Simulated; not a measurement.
## Molecular dynamics, with input and output: CH$_{4}$BFSi (part 1 of 3)

System: CH$_{4}$BFSi.
Method: RKS revPBE-D4/cc-pVDZ.

It belongs to a series of runs on one base structure; here: dynamics from the last frame of an earlier run. Figures and captions count atoms from 1; the log counts them from 0 in places.

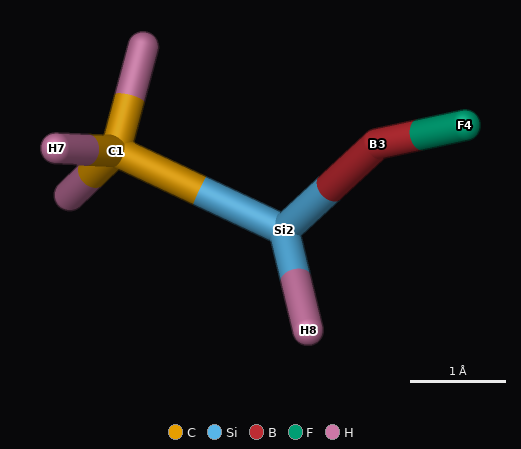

The input geometry (stick view, seen at a tilt; atoms are numbered from 1 in the order of the input). Bond lengths as drawn: B–F 1.31 Å, B–Si 1.97 Å, C–H 1.10 to 1.17 Å, C–Si 1.96 Å and H–Si 1.51 Å.

### Summary

| quantity | value |
| --- | --- |
| outcome | finished |
| mean temperature over the second half | 844 K |
| trajectory | 150 steps, 75 fs |
| ensemble | nvt_nose_hoover |
| temperature in the input | 1000.0 K |
| time step | 0.5 fs |
| potential energy (last step) | −12369.0365 eV |
| mean-field energy (last step) | −12368.5234 eV |
| largest force (length of the vector) (last step) | 2.570 eV/Å |
| hardware | 1 thread of Arm Neoverse V1, 24 GiB of memory available, shared host |
| wall time | 5.2 min |
| peak memory | 0.11 GiB |

### Notes

So short a trajectory is not equilibrated.

### Input file
```yaml
crystal:
  periodic: [false, false, false]
  atoms:
    - { symbol: C, position_ang: [0.191901, 1.201218, -0.432676] }
    - { symbol: Si, position_ang: [-0.884927, -0.195173, 0.4298] }
    - { symbol: B, position_ang: [-0.027869, -1.924221, 0.016837] }
    - { symbol: F, position_ang: [0.250403, -3.198597, 0.119629] }
    - { symbol: H, position_ang: [-0.397103, 2.161446, -0.273167] }
    - { symbol: H, position_ang: [0.048037, 0.923757, -1.564478] }
    - { symbol: H, position_ang: [1.266169, 1.260186, -0.199845] }
    - { symbol: H, position_ang: [-0.430085, -0.757452, 1.751118] }
basis:
  gaussian: { orbitals: cc-pVDZ }
hamiltonian:
  xc: revpbe
  dispersion: d4
md:
  timestep: 0.5
  n_steps: 150
  ensemble: nvt_nose_hoover
  temperature: 1000.0
  initial_velocities: maxwell_boltzmann
  seed: 257164
  temperature_schedule:
    - { n_steps: 37, end_temperature: 1000.0 }
    - { n_steps: 113, end_temperature: 10.0 }
```

Run as:
```bash
dft run input.yaml --threads 1 --pin off --max-ram 2048MiB --backend cpu --events-out ev --progress --plain --runs-dir out
```

### What the program printed
```
Engine: dft, aarch64-unknown-linux-gnu
Functional definition: revPBE
  parameter kappa = 1.245
  parameter beta = 0.06672455060314922
  exchange = pbe_x(kappa = kappa, mu = beta*pi^2/3)
  correlation = pbe_c(beta = beta)
940 factors; their error is unknown
mean field evaluation 1: about -12362.3419 eV, gradient 5.0e1 eV
mean field evaluation 2: about -12339.3046 eV, gradient 9.0e1 eV
mean field evaluation 4: about -12367.9557 eV, gradient 1.5e1 eV
mean field evaluation 8: about -12368.8706 eV, gradient 1.9e-1 eV
mean field evaluation 16: about -12368.8368 eV, gradient 5.6e-4 eV
mean field -12368.83681703 eV, -454.5463691270 hartree, gradient 2.9e-5 eV, S^2 0.000000; 0 other end points of the search recorded, 0 dependent functions left out
the calculation of the forces begins
reference -12368.83685917 eV, -454.5463706758 hartree; 19, 19 occupied and 61, 61 virtual orbitals, 940 factors
md step     0: t =     0.00 fs  T =  1000.0 K (target 1000.0 K)  F+E_penalty+E_count = -12369.28199224 eV  E_kin = 0.775560 eV  conserved = -12368.50643224 eV  (29 SCF iters)
these checks for a lower state are left out or cut short: starts, cluster_reference, orbital_swaps, neighbouring_geometries, increment
940 factors; their error is unknown
mean field -12368.81232856 eV, -454.5454691925 hartree, gradient 1.5e-5 eV, S^2 0.000000; 0 other end points of the search recorded, 0 dependent functions left out
the calculation of the forces begins
reference -12368.81237061 eV, -454.5454707376 hartree; 19, 19 occupied and 61, 61 virtual orbitals, 940 factors
md step     1: t =     0.50 fs  T =   970.1 K (target 1000.0 K)  F+E_penalty+E_count = -12369.25863567 eV  E_kin = 0.752401 eV  conserved = -12368.50623474 eV  (30 SCF iters, 3 dispersion substeps)
[... from here on the SCF iterations and repeated set-up lines of each step are left out, up to the last step ...]
md step     2: t =     1.00 fs  T =   940.1 K (target 1000.0 K)  F+E_penalty+E_count = -12369.23522537 eV  E_kin = 0.729128 eV  conserved = -12368.50609909 eV  (31 SCF iters, 3 dispersion substeps)
md step     3: t =     1.50 fs  T =   912.6 K (target 1000.0 K)  F+E_penalty+E_count = -12369.21385943 eV  E_kin = 0.707807 eV  conserved = -12368.50605716 eV  (31 SCF iters, 3 dispersion substeps)
md step     4: t =     2.00 fs  T =   888.5 K (target 1000.0 K)  F+E_penalty+E_count = -12369.19515395 eV  E_kin = 0.689059 eV  conserved = -12368.50610547 eV  (31 SCF iters, 3 dispersion substeps)
md step     5: t =     2.50 fs  T =   866.6 K (target 1000.0 K)  F+E_penalty+E_count = -12369.17831983 eV  E_kin = 0.672138 eV  conserved = -12368.50620230 eV  (30 SCF iters, 3 dispersion substeps)
md step     6: t =     3.00 fs  T =   845.3 K (target 1000.0 K)  F+E_penalty+E_count = -12369.16180543 eV  E_kin = 0.655555 eV  conserved = -12368.50628494 eV  (31 SCF iters, 3 dispersion substeps)
md step     7: t =     3.50 fs  T =   822.6 K (target 1000.0 K)  F+E_penalty+E_count = -12369.14425437 eV  E_kin = 0.638009 eV  conserved = -12368.50629920 eV  (30 SCF iters, 3 dispersion substeps)
md step     8: t =     4.00 fs  T =   798.4 K (target 1000.0 K)  F+E_penalty+E_count = -12369.12532536 eV  E_kin = 0.619172 eV  conserved = -12368.50623120 eV  (30 SCF iters, 3 dispersion substeps)
md step     9: t =     4.50 fs  T =   773.5 K (target 1000.0 K)  F+E_penalty+E_count = -12369.10591305 eV  E_kin = 0.599903 eV  conserved = -12368.50611685 eV  (31 SCF iters, 3 dispersion substeps)
md step    10: t =     5.00 fs  T =   750.1 K (target 1000.0 K)  F+E_penalty+E_count = -12369.08764539 eV  E_kin = 0.581774 eV  conserved = -12368.50601270 eV  (31 SCF iters, 3 dispersion substeps)
md step    11: t =     5.50 fs  T =   730.2 K (target 1000.0 K)  F+E_penalty+E_count = -12369.07207676 eV  E_kin = 0.566312 eV  conserved = -12368.50594770 eV  (31 SCF iters, 3 dispersion substeps)
md step    12: t =     6.00 fs  T =   715.1 K (target 1000.0 K)  F+E_penalty+E_count = -12369.06025595 eV  E_kin = 0.554584 eV  conserved = -12368.50590297 eV  (31 SCF iters, 3 dispersion substeps)
md step    13: t =     6.50 fs  T =   705.8 K (target 1000.0 K)  F+E_penalty+E_count = -12369.05293714 eV  E_kin = 0.547374 eV  conserved = -12368.50584904 eV  (31 SCF iters, 3 dispersion substeps)
md step    14: t =     7.00 fs  T =   703.3 K (target 1000.0 K)  F+E_penalty+E_count = -12369.05093152 eV  E_kin = 0.545481 eV  conserved = -12368.50579856 eV  (31 SCF iters, 3 dispersion substeps)
md step    15: t =     7.50 fs  T =   708.5 K (target 1000.0 K)  F+E_penalty+E_count = -12369.05488259 eV  E_kin = 0.549490 eV  conserved = -12368.50581078 eV  (31 SCF iters, 3 dispersion substeps)
md step    16: t =     8.00 fs  T =   720.8 K (target 1000.0 K)  F+E_penalty+E_count = -12369.06444298 eV  E_kin = 0.559012 eV  conserved = -12368.50592921 eV  (31 SCF iters, 3 dispersion substeps)
md step    17: t =     8.50 fs  T =   737.7 K (target 1000.0 K)  F+E_penalty+E_count = -12369.07769794 eV  E_kin = 0.572160 eV  conserved = -12368.50612541 eV  (31 SCF iters, 3 dispersion substeps)
md step    18: t =     9.00 fs  T =   755.6 K (target 1000.0 K)  F+E_penalty+E_count = -12369.09161246 eV  E_kin = 0.585989 eV  conserved = -12368.50630929 eV  (30 SCF iters, 3 dispersion substeps)
md step    19: t =     9.50 fs  T =   770.7 K (target 1000.0 K)  F+E_penalty+E_count = -12369.10335000 eV  E_kin = 0.597749 eV  conserved = -12368.50639553 eV  (31 SCF iters, 3 dispersion substeps)
md step    20: t =    10.00 fs  T =   781.5 K (target 1000.0 K)  F+E_penalty+E_count = -12369.11153900 eV  E_kin = 0.606093 eV  conserved = -12368.50635736 eV  (31 SCF iters, 3 dispersion substeps)
md step    21: t =    10.50 fs  T =   788.5 K (target 1000.0 K)  F+E_penalty+E_count = -12369.11669265 eV  E_kin = 0.611497 eV  conserved = -12368.50623266 eV  (31 SCF iters, 3 dispersion substeps)
md step    22: t =    11.00 fs  T =   793.9 K (target 1000.0 K)  F+E_penalty+E_count = -12369.12067066 eV  E_kin = 0.615749 eV  conserved = -12368.50609185 eV  (31 SCF iters, 3 dispersion substeps)
md step    23: t =    11.50 fs  T =   800.6 K (target 1000.0 K)  F+E_penalty+E_count = -12369.12563543 eV  E_kin = 0.620946 eV  conserved = -12368.50599953 eV  (31 SCF iters, 3 dispersion substeps)
md step    24: t =    12.00 fs  T =   810.4 K (target 1000.0 K)  F+E_penalty+E_count = -12369.13306740 eV  E_kin = 0.628534 eV  conserved = -12368.50599166 eV  (31 SCF iters, 3 dispersion substeps)
md step    25: t =    12.50 fs  T =   823.6 K (target 1000.0 K)  F+E_penalty+E_count = -12369.14319808 eV  E_kin = 0.638742 eV  conserved = -12368.50607011 eV  (31 SCF iters, 3 dispersion substeps)
md step    26: t =    13.00 fs  T =   838.8 K (target 1000.0 K)  F+E_penalty+E_count = -12369.15495895 eV  E_kin = 0.650530 eV  conserved = -12368.50620827 eV  (31 SCF iters, 3 dispersion substeps)
md step    27: t =    13.50 fs  T =   853.5 K (target 1000.0 K)  F+E_penalty+E_count = -12369.16637534 eV  E_kin = 0.661967 eV  conserved = -12368.50636049 eV  (31 SCF iters, 3 dispersion substeps)
md step    28: t =    14.00 fs  T =   865.1 K (target 1000.0 K)  F+E_penalty+E_count = -12369.17525554 eV  E_kin = 0.670913 eV  conserved = -12368.50647571 eV  (30 SCF iters, 3 dispersion substeps)
md step    29: t =    14.50 fs  T =   871.3 K (target 1000.0 K)  F+E_penalty+E_count = -12369.17995963 eV  E_kin = 0.675764 eV  conserved = -12368.50651634 eV  (31 SCF iters, 3 dispersion substeps)
md step    30: t =    15.00 fs  T =   871.6 K (target 1000.0 K)  F+E_penalty+E_count = -12369.17995765 eV  E_kin = 0.675992 eV  conserved = -12368.50647846 eV  (31 SCF iters, 3 dispersion substeps)
md step    31: t =    15.50 fs  T =   866.7 K (target 1000.0 K)  F+E_penalty+E_count = -12369.17588539 eV  E_kin = 0.672196 eV  conserved = -12368.50639837 eV  (31 SCF iters, 3 dispersion substeps)
md step    32: t =    16.00 fs  T =   858.2 K (target 1000.0 K)  F+E_penalty+E_count = -12369.16902584 eV  E_kin = 0.665606 eV  conserved = -12368.50632868 eV  (31 SCF iters, 3 dispersion substeps)
md step    33: t =    16.50 fs  T =   847.6 K (target 1000.0 K)  F+E_penalty+E_count = -12369.16057476 eV  E_kin = 0.657394 eV  conserved = -12368.50629238 eV  (31 SCF iters, 3 dispersion substeps)
md step    34: t =    17.00 fs  T =   836.0 K (target 1000.0 K)  F+E_penalty+E_count = -12369.15132657 eV  E_kin = 0.648383 eV  conserved = -12368.50625958 eV  (31 SCF iters, 3 dispersion substeps)
md step    35: t =    17.50 fs  T =   824.5 K (target 1000.0 K)  F+E_penalty+E_count = -12369.14208837 eV  E_kin = 0.639432 eV  conserved = -12368.50617993 eV  (31 SCF iters, 3 dispersion substeps)
md step    36: t =    18.00 fs  T =   814.9 K (target 1000.0 K)  F+E_penalty+E_count = -12369.13434325 eV  E_kin = 0.632031 eV  conserved = -12368.50604671 eV  (31 SCF iters, 3 dispersion substeps)
md step    37: t =    18.50 fs  T =   810.1 K (target 1000.0 K)  F+E_penalty+E_count = -12369.13027412 eV  E_kin = 0.628301 eV  conserved = -12368.50592178 eV  (31 SCF iters, 3 dispersion substeps)
md step    38: t =    19.00 fs  T =   812.5 K (target 995.6 K)  F+E_penalty+E_count = -12369.13184124 eV  E_kin = 0.630127 eV  conserved = -12368.50588362 eV  (29 SCF iters, 3 dispersion substeps)
md step    39: t =    19.50 fs  T =   822.7 K (target 986.9 K)  F+E_penalty+E_count = -12369.13964776 eV  E_kin = 0.638090 eV  conserved = -12368.50595477 eV  (31 SCF iters, 3 dispersion substeps)
md step    40: t =    20.00 fs  T =   839.6 K (target 978.1 K)  F+E_penalty+E_count = -12369.15262248 eV  E_kin = 0.651174 eV  conserved = -12368.50608322 eV  (31 SCF iters, 3 dispersion substeps)
md step    41: t =    20.50 fs  T =   860.6 K (target 969.3 K)  F+E_penalty+E_count = -12369.16877858 eV  E_kin = 0.667468 eV  conserved = -12368.50619314 eV  (31 SCF iters, 3 dispersion substeps)
md step    42: t =    21.00 fs  T =   883.5 K (target 960.6 K)  F+E_penalty+E_count = -12369.18634606 eV  E_kin = 0.685243 eV  conserved = -12368.50624294 eV  (31 SCF iters, 3 dispersion substeps)
md step    43: t =    21.50 fs  T =   907.2 K (target 951.8 K)  F+E_penalty+E_count = -12369.20441984 eV  E_kin = 0.703584 eV  conserved = -12368.50624402 eV  (30 SCF iters, 3 dispersion substeps)
md step    44: t =    22.00 fs  T =   931.3 K (target 943.1 K)  F+E_penalty+E_count = -12369.22282859 eV  E_kin = 0.722275 eV  conserved = -12368.50623767 eV  (30 SCF iters, 3 dispersion substeps)
md step    45: t =    22.50 fs  T =   955.7 K (target 934.3 K)  F+E_penalty+E_count = -12369.24153182 eV  E_kin = 0.741238 eV  conserved = -12368.50626297 eV  (31 SCF iters, 3 dispersion substeps)
md step    46: t =    23.00 fs  T =   979.9 K (target 925.5 K)  F+E_penalty+E_count = -12369.26002400 eV  E_kin = 0.759947 eV  conserved = -12368.50633650 eV  (31 SCF iters, 3 dispersion substeps)
md step    47: t =    23.50 fs  T =  1002.1 K (target 916.8 K)  F+E_penalty+E_count = -12369.27705940 eV  E_kin = 0.777165 eV  conserved = -12368.50645040 eV  (30 SCF iters, 3 dispersion substeps)
md step    48: t =    24.00 fs  T =  1020.0 K (target 908.0 K)  F+E_penalty+E_count = -12369.29075977 eV  E_kin = 0.791037 eV  conserved = -12368.50657755 eV  (30 SCF iters, 3 dispersion substeps)
md step    49: t =    24.50 fs  T =  1030.9 K (target 899.2 K)  F+E_penalty+E_count = -12369.29902642 eV  E_kin = 0.799498 eV  conserved = -12368.50668086 eV  (30 SCF iters, 3 dispersion substeps)
md step    50: t =    25.00 fs  T =  1032.6 K (target 890.5 K)  F+E_penalty+E_count = -12369.30011624 eV  E_kin = 0.800839 eV  conserved = -12368.50672387 eV  (29 SCF iters, 3 dispersion substeps)
md step    51: t =    25.50 fs  T =  1024.1 K (target 881.7 K)  F+E_penalty+E_count = -12369.29319995 eV  E_kin = 0.794246 eV  conserved = -12368.50668754 eV  (29 SCF iters, 3 dispersion substeps)
md step    52: t =    26.00 fs  T =  1005.8 K (target 873.0 K)  F+E_penalty+E_count = -12369.27864991 eV  E_kin = 0.780073 eV  conserved = -12368.50658729 eV  (30 SCF iters, 3 dispersion substeps)
md step    53: t =    26.50 fs  T =   979.4 K (target 864.2 K)  F+E_penalty+E_count = -12369.25781467 eV  E_kin = 0.759616 eV  conserved = -12368.50647448 eV  (29 SCF iters, 3 dispersion substeps)
md step    54: t =    27.00 fs  T =   946.9 K (target 855.4 K)  F+E_penalty+E_count = -12369.23226403 eV  E_kin = 0.734382 eV  conserved = -12368.50641044 eV  (31 SCF iters, 3 dispersion substeps)
md step    55: t =    27.50 fs  T =   909.4 K (target 846.7 K)  F+E_penalty+E_count = -12369.20291498 eV  E_kin = 0.705269 eV  conserved = -12368.50641464 eV  (31 SCF iters, 3 dispersion substeps)
md step    56: t =    28.00 fs  T =   866.9 K (target 837.9 K)  F+E_penalty+E_count = -12369.16977880 eV  E_kin = 0.672345 eV  conserved = -12368.50642954 eV  (30 SCF iters, 3 dispersion substeps)
md step    57: t =    28.50 fs  T =   819.6 K (target 829.2 K)  F+E_penalty+E_count = -12369.13280233 eV  E_kin = 0.635663 eV  conserved = -12368.50634981 eV  (32 SCF iters, 3 dispersion substeps)
md step    58: t =    29.00 fs  T =   769.3 K (target 820.4 K)  F+E_penalty+E_count = -12369.09335776 eV  E_kin = 0.596659 eV  conserved = -12368.50611159 eV  (30 SCF iters, 3 dispersion substeps)
md step    59: t =    29.50 fs  T =   720.7 K (target 811.6 K)  F+E_penalty+E_count = -12369.05510498 eV  E_kin = 0.558941 eV  conserved = -12368.50576830 eV  (30 SCF iters, 3 dispersion substeps)
md step    60: t =    30.00 fs  T =   680.1 K (target 802.9 K)  F+E_penalty+E_count = -12369.02317413 eV  E_kin = 0.527493 eV  conserved = -12368.50546940 eV  (32 SCF iters, 3 dispersion substeps)
md step    61: t =    30.50 fs  T =   653.2 K (target 794.1 K)  F+E_penalty+E_count = -12369.00198417 eV  E_kin = 0.506603 eV  conserved = -12368.50534844 eV  (32 SCF iters, 3 dispersion substeps)
md step    62: t =    31.00 fs  T =   642.1 K (target 785.4 K)  F+E_penalty+E_count = -12368.99329846 eV  E_kin = 0.498023 eV  conserved = -12368.50542034 eV  (31 SCF iters, 3 dispersion substeps)
md step    63: t =    31.50 fs  T =   645.6 K (target 776.6 K)  F+E_penalty+E_count = -12368.99596086 eV  E_kin = 0.500698 eV  conserved = -12368.50559052 eV  (31 SCF iters, 3 dispersion substeps)
md step    64: t =    32.00 fs  T =   660.2 K (target 767.8 K)  F+E_penalty+E_count = -12369.00723751 eV  E_kin = 0.512005 eV  conserved = -12368.50574845 eV  (30 SCF iters, 3 dispersion substeps)
```
